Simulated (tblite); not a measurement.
**Geometry relaxation of C₂H₄N₂Si**

The run: geometry relaxation of C₂H₄N₂Si. Method and program: GFN2-xTB geometry optimisation, gas phase (tblite 0.8.0).

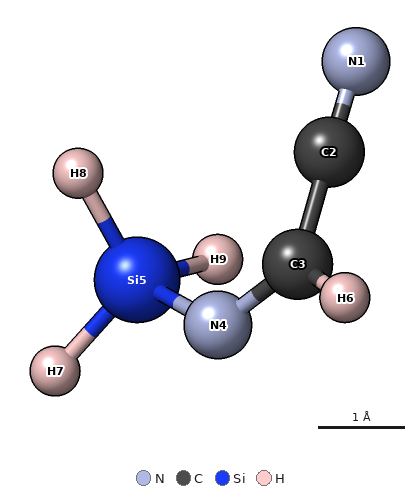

Fig. 1: The starting structure (ball-and-stick view, seen at a tilt; atoms are numbered from 1 in the order of the input). Bond lengths as drawn: C–C 1.45 Å, C–H 1.09 Å, C–N 1.16 to 1.30 Å, H–Si 1.48 Å and N–Si 1.73 Å.

### The input
```
{"job": {"xc": "GFN2-xTB", "basis": "xTB", "kind": "relax"}, "charge": 0, "multiplicity": 1}
N      1.643700     1.847100     0.615500
C      1.458400     0.776900     0.207500
C      1.272900    -0.577600    -0.275900
N      0.103500    -1.035400    -0.617400
Si    -1.369500    -0.136400    -0.497500
H      2.160700    -1.200100    -0.369600
H     -2.485700    -0.986300    -0.966400
H     -1.548700     0.266400     0.912700
H     -1.221800     1.051400    -1.372600
```

The first line tells a small driver script what to run in tblite; the rest is the geometry in Å.

Machine: 1 CPU thread, shared host.

Launch command:
```bash
OMP_NUM_THREADS=1 python <driver script> task.json out
```

### The program's output
```
step      E/eV     max force
  0    -376.30597    2.827
  1    -376.33063    3.618
  2    -376.38337    2.207
  3    -376.39073    1.643
  4    -376.41717    0.274
  5    -376.42154    0.225
  6    -376.42716    0.228
  7    -376.42971    0.184
  8    -376.43475    0.224
  9    -376.44138    0.392
 10    -376.44873    0.462
 11    -376.45367    0.291
 12    -376.45650    0.127
 13    -376.45793    0.131
 14    -376.45937    0.126
 15    -376.46070    0.146
 16    -376.46197    0.121
 17    -376.46309    0.084
 18    -376.46405    0.094
 19    -376.46495    0.092
 20    -376.46591    0.109
 21    -376.46689    0.123
 22    -376.46781    0.107
 23    -376.46868    0.090
 24    -376.46962    0.090
 25    -376.47070    0.094
 26    -376.47193    0.113
 27    -376.47323    0.125
 28    -376.47449    0.121
 29    -376.47541    0.080
 30    -376.47583    0.053
 31    -376.47600    0.043
 32    -376.47614    0.041
 33    -376.47629    0.046
 34    -376.47641    0.030
 35    -376.47645    0.021
 36    -376.47646    0.005
 37    -376.47646    0.007
 38    -376.47647    0.005
 39    -376.47647    0.005
 40    -376.47647    0.006
 41    -376.47647    0.005
 42    -376.47647    0.002
 43    -376.45259    0.872
 44    -376.46606    0.828
 45    -376.47792    0.382
 46    -376.47598    1.213
 47    -376.48360    0.139
 48    -376.48407    0.071
 49    -376.48449    0.048
 50    -376.48469    0.044
 51    -376.48489    0.048
 52    -376.48509    0.048
 53    -376.48525    0.035
 54    -376.48537    0.040
 55    -376.48552    0.037
 56    -376.48572    0.050
 57    -376.48599    0.068
 58    -376.48630    0.074
 59    -376.48663    0.073
 60    -376.48709    0.077
 61    -376.48803    0.112
 62    -376.49012    0.204
 63    -376.49257    0.382
 64    -376.49544    0.284
 65    -376.50034    0.367
 66    -376.50417    0.293
 67    -376.50722    0.370
 68    -376.51179    0.341
 69    -376.51724    0.312
 70    -376.52557    0.360
 71    -376.53009    0.263
 72    -376.53096    0.353
 73    -376.53497    0.104
 74    -376.53567    0.101
 75    -376.53774    0.218
 76    -376.53884    0.180
 77    -376.54107    0.112
 78    -376.54187    0.099
 79    -376.54247    0.046
 80    -376.54272    0.061
 81    -376.54296    0.061
 82    -376.54321    0.050
 83    -376.54348    0.046
 84    -376.54358    0.031
 85    -376.54364    0.019
 86    -376.54369    0.016
 87    -376.54372    0.018
 88    -376.54375    0.017
 89    -376.54379    0.023
 90    -376.54385    0.029
 91    -376.54390    0.023
 92    -376.54393    0.010
 93    -376.54395    0.009
 94    -376.54396    0.011
 95    -376.54396    0.016
 96    -376.54398    0.023
 97    -376.54400    0.026
 98    -376.54401    0.018
 99    -376.54402    0.007
100    -376.54402    0.003
```

### Trajectory as extended XYZ (Å, eV, eV/Å), 11 of the 12 frames kept, from step=0 to step=100
```
9
Properties=species:S:1:pos:R:3:forces:R:3 step=0 energy=-376.30597
N     1.6437    1.8471    0.6155   -0.3920  -1.5800  -0.6530
C     1.4584    0.7769    0.2075    0.5920   0.5080   0.3880
C     1.2729   -0.5776   -0.2759   -2.3710   0.1210  -0.4700
N     0.1035   -1.0354   -0.6174    2.6600   0.6250   0.7260
Si   -1.3695   -0.1364   -0.4975   -0.7160   0.4460  -0.0980
H     2.1607   -1.2001   -0.3696   -0.1180   0.0660   0.0220
H    -2.4857   -0.9863   -0.9664    0.4600   0.0870   0.1270
H    -1.5487    0.2664    0.9127   -0.0170  -0.0510  -0.2600
H    -1.2218    1.0514   -1.3726   -0.1000  -0.2210   0.2200
9
Properties=species:S:1:pos:R:3:forces:R:3 step=9 energy=-376.44138
N     1.6337    1.8146    0.5994    0.1170   0.1000   0.0630
C     1.5212    0.7414    0.2137   -0.1800  -0.0020  -0.0660
C     1.2485   -0.5661   -0.2834   -0.0770  -0.0450   0.0280
N     0.1032   -0.9920   -0.5876    0.3900   0.0310   0.0230
Si   -1.3879   -0.1015   -0.4983   -0.0920   0.0250  -0.0160
H     2.1288   -1.1980   -0.3761    0.0230  -0.2060  -0.0740
H    -2.3996   -1.0329   -0.9634   -0.0020  -0.1130  -0.0480
H    -1.5775    0.2760    0.8925   -0.1070   0.0950   0.1360
H    -1.2567    1.0644   -1.3607   -0.0720   0.1150  -0.0450
9
Properties=species:S:1:pos:R:3:forces:R:3 step=18 energy=-376.46405
N     1.6848    1.8110    0.6055    0.0650  -0.0040   0.0120
C     1.5575    0.7398    0.2165    0.0210  -0.0380  -0.0200
C     1.2680   -0.5662   -0.2805   -0.0280  -0.0060   0.0170
N     0.1107   -0.9512   -0.5801    0.0600   0.0150   0.0230
Si   -1.3976   -0.0879   -0.4913   -0.0440  -0.0110  -0.0250
H     2.1106   -1.2509   -0.3941    0.0380   0.0540   0.0110
H    -2.3171   -1.1020   -0.9782   -0.0790  -0.0460  -0.0220
H    -1.6624    0.3206    0.8836   -0.0200  -0.0080   0.0580
H    -1.3410    1.0928   -1.3451   -0.0110   0.0440  -0.0550
9
Properties=species:S:1:pos:R:3:forces:R:3 step=27 energy=-376.47323
N     1.8286    1.7997    0.6224    0.0130   0.0010   0.0060
C     1.6081    0.7466    0.2263    0.0570   0.0390   0.0080
C     1.2694   -0.5465   -0.2709   -0.0340   0.0490   0.0220
N     0.1038   -0.9113   -0.5590    0.0500  -0.0720  -0.0490
Si   -1.4333   -0.0987   -0.5044    0.0490  -0.0210   0.0070
H     2.1161   -1.2322   -0.3904   -0.1240   0.0150  -0.0050
H    -2.3271   -1.1396   -0.9910   -0.0170  -0.0310  -0.0220
H    -1.7336    0.3049    0.8637   -0.0140   0.0010   0.0870
H    -1.4186    1.0831   -1.3603    0.0200   0.0200  -0.0550
9
Properties=species:S:1:pos:R:3:forces:R:3 step=36 energy=-376.47646
N     1.8937    1.7988    0.6315    0.0020   0.0040   0.0010
C     1.6270    0.7580    0.2318   -0.0020  -0.0030   0.0000
C     1.2601   -0.5282   -0.2663   -0.0030   0.0000  -0.0020
N     0.0987   -0.8982   -0.5604    0.0010  -0.0040  -0.0010
Si   -1.4462   -0.1040   -0.5056    0.0010   0.0000  -0.0010
H     2.0953   -1.2241   -0.3883   -0.0010   0.0020   0.0010
H    -2.3283   -1.1551   -0.9983    0.0000  -0.0030   0.0000
H    -1.7536    0.2889    0.8683    0.0000   0.0020   0.0000
H    -1.4331    1.0698   -1.3764    0.0010   0.0030   0.0010
9
Properties=species:S:1:pos:R:3:forces:R:3 step=54 energy=-376.48537
N     1.9024    1.8069    0.5990   -0.0040  -0.0010  -0.0210
C     1.6294    0.7649    0.2063    0.0070  -0.0250  -0.0140
C     1.2565   -0.5351   -0.2517   -0.0060  -0.0060  -0.0060
N     0.0940   -0.9093   -0.5364   -0.0050   0.0380   0.0130
Si   -1.4422   -0.0986   -0.5088   -0.0050  -0.0060   0.0190
H     2.0848   -1.2442   -0.3377    0.0110   0.0100   0.0190
H    -2.2729   -1.0271   -1.2649    0.0020  -0.0020  -0.0260
H    -1.8381    0.0014    0.8942   -0.0100  -0.0110   0.0010
H    -1.3967    1.2292   -1.1201    0.0090   0.0040   0.0150
9
Properties=species:S:1:pos:R:3:forces:R:3 step=63 energy=-376.49257
N     1.9180    1.8578    0.4098    0.1020  -0.1390  -0.0300
C     1.6950    0.7692    0.1224   -0.2280   0.3060  -0.0030
C     1.2757   -0.5494   -0.2138   -0.1320  -0.0780   0.0060
N     0.0920   -0.9057   -0.4335   -0.0040   0.0740   0.0340
Si   -1.4442   -0.0985   -0.4807   -0.0890  -0.0430   0.1180
H     2.0790   -1.2846   -0.2532    0.0590  -0.1270  -0.0010
H    -2.2021   -0.9376   -1.4091    0.0960   0.0110   0.0320
H    -1.9929   -0.1488    0.8842    0.1510  -0.0520  -0.1710
H    -1.4032    1.2856   -0.9466    0.0460   0.0490   0.0140
9
Properties=species:S:1:pos:R:3:forces:R:3 step=72 energy=-376.53096
N     2.0214    1.8968    0.0376   -0.0730  -0.3370  -0.0740
C     1.6929    0.8005   -0.0670    0.0260   0.2420   0.0460
C     1.2331   -0.5507   -0.1343   -0.0400   0.0250   0.0580
N     0.0349   -0.9104   -0.2207    0.0980   0.0490  -0.1420
Si   -1.4619   -0.0788   -0.4360   -0.1430  -0.1290   0.1490
H     2.0160   -1.3088   -0.0664    0.0620   0.0020   0.0350
H    -1.9662   -0.7464   -1.6457    0.0610   0.1380   0.1430
H    -2.1703   -0.4946    0.7874    0.0700   0.1130  -0.2130
H    -1.3825    1.3806   -0.5752   -0.0610  -0.1030  -0.0010
9
Properties=species:S:1:pos:R:3:forces:R:3 step=81 energy=-376.54296
N     2.0464    1.8886   -0.0691    0.0040   0.0230  -0.0090
C     1.6914    0.7990   -0.0925    0.0030  -0.0230   0.0020
C     1.2315   -0.5515   -0.1087   -0.0020   0.0020   0.0390
N     0.0378   -0.9163   -0.2169   -0.0010   0.0060   0.0070
Si   -1.4652   -0.0897   -0.4162    0.0210   0.0150   0.0260
H     2.0213   -1.2999   -0.0009    0.0060  -0.0100  -0.0100
H    -1.9122   -0.6590   -1.6815   -0.0450  -0.0180  -0.0370
H    -2.2206   -0.5555    0.7447    0.0310   0.0080  -0.0330
H    -1.4130    1.3723   -0.4794   -0.0170  -0.0050   0.0150
9
Properties=species:S:1:pos:R:3:forces:R:3 step=90 energy=-376.54385
N     2.0492    1.8887   -0.0943    0.0040   0.0000  -0.0010
C     1.6973    0.7977   -0.0938    0.0000   0.0060   0.0070
C     1.2334   -0.5514   -0.0957   -0.0060  -0.0030  -0.0190
N     0.0391   -0.9114   -0.2141    0.0010  -0.0070   0.0020
Si   -1.4647   -0.0888   -0.4202    0.0160   0.0140   0.0200
H     2.0200   -1.3033    0.0131   -0.0010  -0.0010   0.0120
H    -1.9148   -0.6456   -1.6916   -0.0110  -0.0030  -0.0110
H    -2.2193   -0.5720    0.7325    0.0070  -0.0040  -0.0060
H    -1.4228    1.3743   -0.4563   -0.0090  -0.0020  -0.0050
9
Properties=species:S:1:pos:R:3:forces:R:3 step=100 energy=-376.54402
N     2.0512    1.8882   -0.0862    0.0030   0.0000   0.0000
C     1.6983    0.7975   -0.0902    0.0010   0.0010   0.0010
C     1.2340   -0.5515   -0.0979   -0.0010   0.0000   0.0000
N     0.0402   -0.9109   -0.2231    0.0000   0.0000   0.0000
Si   -1.4637   -0.0875   -0.4232    0.0000   0.0000   0.0000
H     2.0191   -1.3040    0.0181    0.0000   0.0010  -0.0010
H    -1.9273   -0.6486   -1.6885   -0.0010  -0.0020   0.0000
H    -2.2057   -0.5704    0.7376   -0.0010   0.0000   0.0000
H    -1.4288    1.3753   -0.4670   -0.0010  -0.0010   0.0010
```

### Key numbers

- outcome: converged
- total energy: −376.5440 eV
- peak memory: 0.18 GiB

Timing: the GFN2-xTB geometry optimisation behind this (9 atoms in its input) took 0.22 s of wall time on one thread of Arm Neoverse V1. The machine was shared with other jobs, which can slow a run.
